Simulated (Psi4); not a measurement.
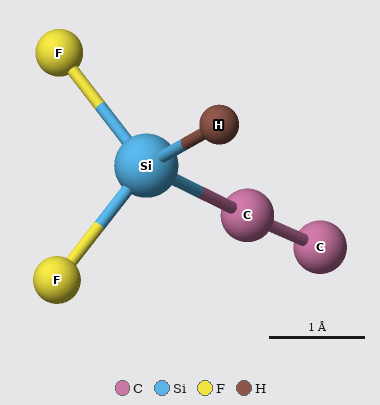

Figure 1. The input geometry (ball-and-stick view, seen at a tilt). Bond lengths as drawn: C–C 1.21 Å, C–Si 1.81 Å, F–Si 1.58 Å and H–Si 1.47 Å.

# Run report: C₂HF₂Si, molecular dynamics (part 1 of 2)

The run: molecular dynamics of C₂HF₂Si, multiplicity 2. Method and program: MP2/6-31G*, UHF (Psi4 1.11).

The geometry comes from this level: PBE0-D4/def2-TZVP.

**The program's output**
```
gradient() will perform analytic gradient computation.
    For method 'MP2', SCF Algorithm Type (re)set to DISK_DF.

   => Loading Basis Set <=

    Name: 6-31G*
    Role: ORBITAL
    Keyword: BASIS

         ---------------------------------------------------------
                                   SCF
                              UHF Reference
                        1 Threads,   1525 MiB Core
         ---------------------------------------------------------

  ==> Geometry <==

    Molecular point group: c1
    Full point group: C1

    Geometry (in Angstrom), charge = 0, multiplicity = 2:

       Center              X                  Y                   Z               Mass
    ------------   -----------------  -----------------  -----------------  -----------------
         C            0.857238057121    -2.040919222844     1.328291456869    12.000000000000
         C            0.436965664661    -1.070149643003     0.841857157207    12.000000000000
         SI          -0.157367347829     0.479155218917     0.105368982219    27.976926534650
         F           -1.490879810312     0.118444111083    -0.746385077245    18.998403162730
         F            0.929767054005     1.065181307961    -0.843136806945    18.998403162730
         H           -0.463913430582     1.429358352023     1.199309314295     1.007825032230

  Running in c1 symmetry.

  Rotational constants: A =      0.22479  B =      0.10811  C =      0.08045 [cm^-1]
  Rotational constants: A =   6738.93102  B =   3241.04753  C =   2411.92656 [MHz]
  Nuclear repulsion =  202.669221628047268

  Charge       = 0
  Multiplicity = 2
  Electrons    = 45
  Nalpha       = 23
  Nbeta        = 22

  ==> Algorithm <==

  SCF Algorithm Type is DISK_DF.
  DIIS enabled.
  MOM disabled.
  Fractional occupation disabled.
  Guess Type is SAD.
  Energy threshold   = 1.00e-10
  Density threshold  = 1.00e-10
  Integral threshold = 1.00e-12

  ==> Primary Basis <==

  Basis Set: 6-31G*
    Blend: 6-31G*
    Number of shells: 34
    Number of basis functions: 81
    Number of Cartesian functions: 81
    Spherical Harmonics?: false
    Max angular momentum: 2

   => Loading Basis Set <=

    Name: (6-31G* AUX)
    Role: JKFIT
    Keyword: DF_BASIS_SCF

  ==> Integral Setup <==

  ==> DiskDFJK: Density-Fitted J/K Matrices <==

    J tasked:                  Yes
    K tasked:                  Yes
    wK tasked:                  No
    Integrals threads:           1
    Memory [MiB]:             1144
    Algorithm:                Core
    Integral Cache:           SAVE
    Schwarz Cutoff:          1E-12
    Fitting Condition:       1E-10

   => Auxiliary Basis Set <=

  Basis Set: (6-31G* AUX)
    Blend: CC-PVDZ-JKFIT
    Number of shells: 141
    Number of basis functions: 479
    Number of Cartesian functions: 479
    Spherical Harmonics?: false
    Max angular momentum: 3

  Minimum eigenvalue in the overlap matrix is 1.8799258753E-03.
  Reciprocal condition number of the overlap matrix is 3.0965766280E-04.
    Using symmetric orthogonalization.

  ==> Pre-Iterations <==

  SCF Guess: Superposition of Atomic Densities via on-the-fly atomic UHF (no occupation information).

   -------------------------
    Irrep   Nso     Nmo
   -------------------------
     A         81      81
   -------------------------
    Total      81      81
   -------------------------

  ==> Iterations <==

                           Total Energy        Delta E     RMS |[F,P]|

   @DF-UHF iter SAD:  -562.74386336928933   -5.62744e+02   0.00000e+00
   @DF-UHF iter   1:  -563.98907681627384   -1.24521e+00   5.79610e-03 DIIS/ADIIS
   @DF-UHF iter   2:  -564.06388160050801   -7.48048e-02   3.38456e-03 DIIS/ADIIS
   @DF-UHF iter   3:  -564.09112427062314   -2.72427e-02   5.25279e-04 DIIS/ADIIS
   @DF-UHF iter   4:  -564.09368077486954   -2.55650e-03   3.18783e-04 DIIS/ADIIS
   @DF-UHF iter   5:  -564.09491730293269   -1.23653e-03   2.56491e-04 DIIS/ADIIS
   @DF-UHF iter   6:  -564.09616679289093   -1.24949e-03   2.33015e-04 DIIS/ADIIS
   @DF-UHF iter   7:  -564.09894755663379   -2.78076e-03   1.61708e-04 DIIS/ADIIS
   @DF-UHF iter   8:  -564.10074874663007   -1.80119e-03   4.06283e-05 DIIS
   @DF-UHF iter   9:  -564.10071225299134    3.64936e-05   3.36697e-05 DIIS
   @DF-UHF iter  10:  -564.10076444789809   -5.21949e-05   8.12468e-06 DIIS
   @DF-UHF iter  11:  -564.10076594206510   -1.49417e-06   4.21210e-06 DIIS
   @DF-UHF iter  12:  -564.10076642033619   -4.78271e-07   1.86991e-06 DIIS
   @DF-UHF iter  13:  -564.10076650344899   -8.31128e-08   1.01107e-06 DIIS
   @DF-UHF iter  14:  -564.10076653682324   -3.33742e-08   4.10327e-07 DIIS
   @DF-UHF iter  15:  -564.10076654114937   -4.32613e-09   1.90408e-07 DIIS
   @DF-UHF iter  16:  -564.10076654176419   -6.14818e-10   7.11574e-08 DIIS
   @DF-UHF iter  17:  -564.10076654184513   -8.09450e-11   2.73395e-08 DIIS
   @DF-UHF iter  18:  -564.10076654185548   -1.03455e-11   1.34801e-08 DIIS
   @DF-UHF iter  19:  -564.10076654185741   -1.93268e-12   5.04893e-09 DIIS
   @DF-UHF iter  20:  -564.10076654185775   -3.41061e-13   1.83738e-09 DIIS
   @DF-UHF iter  21:  -564.10076654185798   -2.27374e-13   7.57240e-10 DIIS
   @DF-UHF iter  22:  -564.10076654185843   -4.54747e-13   3.92792e-10 DIIS
   @DF-UHF iter  23:  -564.10076654185752    9.09495e-13   2.07371e-10 DIIS
   @DF-UHF iter  24:  -564.10076654185809   -5.68434e-13   1.06392e-10 DIIS
   @DF-UHF iter  25:  -564.10076654185764    4.54747e-13   5.49578e-11 DIIS
  Energy and wave function converged.

  ==> Post-Iterations <==

   @Spin Contamination Metric:   2.876962397E-01
   @S^2 Expected:                7.500000000E-01
   @S^2 Observed:                1.037696240E+00
   @S   Expected:                5.000000000E-01
   @S   Observed:                5.000000000E-01

    Orbital Energies [Eh]
    ---------------------

    Alpha Occupied:

       1A    -68.881226     2A    -26.323540     3A    -26.305093
       4A    -11.311443     5A    -11.229619     6A     -6.225677
       7A     -4.334181     8A     -4.333191     9A     -4.331993
      10A     -1.624763    11A     -1.587584    12A     -1.085601
      13A     -0.821545    14A     -0.725459    15A     -0.719344
      16A     -0.705909    17A     -0.667589    18A     -0.658341
      19A     -0.648501    20A     -0.608378    21A     -0.526629
      22A     -0.470432    23A     -0.468828

    Alpha Virtual:

      24A      0.116872    25A      0.126954    26A      0.207135
      27A      0.243809    28A      0.256105    29A      0.275340
      30A      0.343397    31A      0.428007    32A      0.493611
      33A      0.507154    34A      0.513778    35A      0.712759
      36A      0.720498    37A      0.796802    38A      0.825558
      39A      0.827983    40A      0.847096    41A      0.974185
      42A      0.988822    43A      1.000363    44A      1.159378
      45A      1.182699    46A      1.316798    47A      1.355505
      48A      1.497031    49A      1.531305    50A      1.552527
      51A      1.559955    52A      1.634944    53A      1.662298
      54A      1.691816    55A      1.758772    56A      1.762304
      57A      1.785453    58A      1.837091    59A      1.851434
      60A      1.965055    61A      2.098507    62A      2.107522
      63A      2.127465    64A      2.139852    65A      2.146655
      66A      2.231745    67A      2.238665    68A      2.312652
      69A      2.336617    70A      2.524016    71A      2.614886
      72A      2.901892    73A      2.911847    74A      3.158845
      75A      3.213719    76A      3.326232    77A      3.557117
      78A      4.372457    79A      4.389300    80A      4.639785
      81A      4.780180

    Beta Occupied:

       1A    -68.880765     2A    -26.323757     3A    -26.305325
       4A    -11.261878     5A    -11.241337     6A     -6.224943
       7A     -4.333964     8A     -4.332322     9A     -4.331135
      10A     -1.625403    11A     -1.588264    12A     -1.042102
      13A     -0.817370    14A     -0.724985    15A     -0.718405
      16A     -0.706870    17A     -0.665851    18A     -0.651615
      19A     -0.642300    20A     -0.538942    21A     -0.444510
      22A     -0.441128

    Beta Virtual:

      23A      0.039591    24A      0.148181    25A      0.157724
      26A      0.219131    27A      0.243050    28A      0.265523
      29A      0.272901    30A      0.339010    31A      0.422061
      32A      0.495229    33A      0.516173    34A      0.585198
      35A      0.734851    36A      0.748391    37A      0.820486
      38A      0.854434    39A      0.856120    40A      0.916621
      41A      0.974048    42A      0.980827    43A      0.995982
      44A      1.152369    45A      1.175699    46A      1.333568
      47A      1.357383    48A      1.496756    49A      1.535225
      50A      1.552005    51A      1.588088    52A      1.634767
      53A      1.663865    54A      1.692199    55A      1.776338
      56A      1.783379    57A      1.798587    58A      1.886418
      59A      1.890077    60A      1.968210    61A      2.098472
      62A      2.107647    63A      2.127950    64A      2.142404
      65A      2.147415    66A      2.249282    67A      2.255169
      68A      2.319504    69A      2.341201    70A      2.524471
      71A      2.665649    72A      2.935460    73A      2.943746
      74A      3.160500    75A      3.217074    76A      3.328578
      77A      3.586925    78A      4.372233    79A      4.457431
      80A      4.637217    81A      4.772677

    Final Occupation by Irrep:
              A
    DOCC [    22 ]
    SOCC [     1 ]
    NA   [    23 ]
    NB   [    22 ]

  @DF-UHF Final Energy:  -564.10076654185764

   => Energetics <=

    Nuclear Repulsion Energy =            202.6692216280472678
    One-Electron Energy =               -1185.1019385040553971
    Two-Electron Energy =                 418.3319503341505765
    Total Energy =                       -564.1007665418576380

  UHF NO Occupations:
  HONO-2 :   21  A 1.9269074
  HONO-1 :   22  A 1.9258740
  HONO-0 :   23  A 1.0000000
  LUNO+0 :   24  A 0.0741260
  LUNO+1 :   25  A 0.0730926
  LUNO+2 :   26  A 0.0016988
  LUNO+3 :   27  A 0.0003375

Computation Completed

Properties will be evaluated at   0.000000,   0.000000,   0.000000 [a0]

Properties computed using the SCF density matrix

 Multipole Moments:

 ------------------------------------------------------------------------------------
     Multipole            Electronic (a.u.)      Nuclear  (a.u.)        Total (a.u.)
 ------------------------------------------------------------------------------------

 L = 1.  Multiply by 2.5417464519 to convert [e a0] to [Debye]
 Dipole X            :          0.0876744            0.0909926            0.1786671
 Dipole Y            :         -0.2617714            0.2338479           -0.0279234
 Dipole Z            :         -2.0360500            2.6260953            0.5900453
 Magnitude           :                                                    0.6171346

 ------------------------------------------------------------------------------------

	total time  =          2 seconds =       0.03 minutes
  Constructing Basis Sets for DFOCC...

   => Loading Basis Set <=

    Name: (6-31G* AUX)
    Role: JKFIT
    Keyword: DF_BASIS_SCF

   => Loading Basis Set <=

    Name: (6-31G* AUX)
    Role: RIFIT
    Keyword: DF_BASIS_CC

  Module DFOCC Options:
  ----------------------------------------------------------------------------
  ACTIVE                        => (empty)
  BASIS_RELATIVISTIC            => (empty)
  BENCH                         => (empty)
  CC_DIIS_MAX_VECS              => (empty)
  CC_DIIS_MIN_VECS              => (empty)
  CC_LAMBDA                     => (empty)
  CC_MAXITER                    => (empty)
  CC_TYPE                       => (empty)
  CHOLESKY                      => (empty)
  CHOLESKY_TOLERANCE            => (empty)
  CI_TYPE                       => (empty)
  COMPUT_S2                     => (empty)
  CUBEPROP_BASIS_FUNCTIONS      => (empty)
  CUBEPROP_FILEPATH             => (empty)
  CUBEPROP_ISOCONTOUR_THRESHOLD => (empty)
  CUBEPROP_ORBITALS             => (empty)
  CUBEPROP_TASKS                => (empty)
  CUBIC_BASIS_TOLERANCE         => (empty)
  CUBIC_BLOCK_MAX_POINTS        => (empty)
  CUBIC_GRID_OVERAGE            => (empty)
  CUBIC_GRID_SPACING            => (empty)
  CUTOFF                        => (empty)
  DDX                           => (empty)
  DEBUG                         => (empty)
  DERTYPE                       => FIRST           !
  DF_BASIS_CC                   => (empty)
  DIE_IF_NOT_CONVERGED          => (empty)
  DKH_ORDER                     => (empty)
  DOCC                          => (empty)
  DO_DIIS                       => (empty)
  DO_LEVEL_SHIFT                => (empty)
  DO_SCS                        => FALSE           !
  DO_SOS                        => FALSE           !
  E3_SCALE                      => (empty)
  EKT_IP                        => (empty)
  EXTERNAL_POTENTIAL_SYMMETRY   => (empty)
  E_CONVERGENCE                 => 1e-08           !
  FREEZE_CORE                   => TRUE            !
  FREEZE_CORE_POLICY            => (empty)
  FROZEN_DOCC                   => (empty)
  FROZEN_UOCC                   => (empty)
  HESS_TYPE                     => (empty)
  INTEGRAL_CUTOFF               => (empty)
  INTEGRAL_PACKAGE              => (empty)
  LEVEL_SHIFT                   => (empty)
  LINEQ_SOLVER                  => (empty)
  LITERAL_CFOUR                 => (empty)
  LS_THC_BASIS_TOLERANCE        => (empty)
  LS_THC_DF                     => (empty)
  LS_THC_PRUNING_SCHEME         => (empty)
  LS_THC_RADIAL_POINTS          => (empty)
  LS_THC_SPHERICAL_POINTS       => (empty)
  LS_THC_S_EPSILON              => (empty)
  LS_THC_WEIGHTS_TOLERANCE      => (empty)
  MAT_NUM_COLUMN_PRINT          => (empty)
  MAX_MOGRAD_CONVERGENCE        => (empty)
  MAX_RADIAL_MOMENT             => (empty)
  MBIS_D_CONVERGENCE            => (empty)
  MBIS_MAXITER                  => (empty)
  MBIS_PRUNING_SCHEME           => (empty)
  MBIS_RADIAL_POINTS            => (empty)
  MBIS_SPHERICAL_POINTS         => (empty)
  MOLDEN_WITH_VIRTUAL           => (empty)
  MOLDEN_WRITE                  => (empty)
  MO_DIIS_NUM_VECS              => (empty)
  MO_MAXITER                    => (empty)
  MO_STEP_MAX                   => (empty)
  MP2_AMP_TYPE                  => (empty)
  MP2_OS_SCALE                  => (empty)
  MP2_SOS_SCALE                 => (empty)
  MP2_SOS_SCALE2                => (empty)
  MP2_SS_SCALE                  => (empty)
  MP2_TYPE                      => (empty)
  MP_TYPE                       => (empty)
  NAT_ORBS                      => FALSE           !
  NUM_FROZEN_DOCC               => (empty)
  NUM_FROZEN_UOCC               => (empty)
  NUM_GPUS                      => (empty)
  OCC_ORBS_PRINT                => (empty)
  OEPROP                        => (empty)
  OO_SCALE                      => (empty)
  OPT_METHOD                    => (empty)
  ORBITAL_OPTIMIZER_PACKAGE     => (empty)
  ORB_OPT                       => FALSE           !
  ORB_RESP_SOLVER               => (empty)
  ORTH_TYPE                     => (empty)
  PARENT_SYMMETRY               => (empty)
  PCG_BETA_TYPE                 => (empty)
  PCG_CONVERGENCE               => (empty)
  PCG_MAXITER                   => (empty)
  PCM                           => (empty)
  PE                            => (empty)
  PPL_TYPE                      => (empty)
  PRINT                         => (empty)
  PRINT_NOONS                   => (empty)
  PROPERTIES                    => (empty)
  PROPERTIES_ORIGIN             => (empty)
  PUREAM                        => (empty)
  QCHF                          => (empty)
  QC_MODULE                     => (empty)
  RAS1                          => (empty)
  RAS2                          => (empty)
  RAS3                          => (empty)
  RAS4                          => (empty)
  READ_SCF_3INDEX               => (empty)
  REGULARIZATION                => (empty)
  REG_PARAM                     => (empty)
  RELATIVISTIC                  => (empty)
  REMP_A                        => (empty)
  RESTRICTED_DOCC               => (empty)
  RESTRICTED_UOCC               => (empty)
  RMS_MOGRAD_CONVERGENCE        => (empty)
  R_CONVERGENCE                 => (empty)
  SCF_TYPE                      => DISK_DF         !
  SCREENING                     => (empty)
  SCS_TYPE                      => (empty)
  SOCC                          => (empty)
  SOS_TYPE                      => (empty)
  TRIPLES_IABC_TYPE             => (empty)
  WFN                           => (empty)
  WFN_TYPE                      => DF-OMP2         !
  WRITER_FILE_LABEL             => (empty)
  ZORA_BASIS_TOLERANCE          => (empty)
  ZORA_NR_DEBUG                 => (empty)
  ZORA_PRUNING_SCHEME           => (empty)
  ZORA_RADIAL_POINTS            => (empty)
  ZORA_SPHERICAL_POINTS         => (empty)

	Warning: cc_lambda option is changed to TRUE
	For this residual convergence, default PCG convergence is:     1.00e-07
	For this energy convergence, default residual convergence is:     3.16e-07

 ==============================================================================
 ==============================================================================
 ==============================================================================

                       DF-MP2

 ==============================================================================
 ==============================================================================
 ==============================================================================

	MO spaces...

	 FC   AOCC   BOCC  AVIR   BVIR   FV
	------------------------------------------
	  9    14    13    58     59     0
	Reading DF integrals from disk ...
	Number of basis functions in the DF-HF basis: 479
	Number of basis functions in the DF-CC basis: 314

	Minimum required memory for amplitudes:     15.09 MB
```

Time and hardware: the Psi4 run behind this (6 atoms in its input) needed 2.5 min (wall time) on one thread of Intel Xeon Platinum 8488C (Sapphire Rapids). The host was shared, so the time is rough.
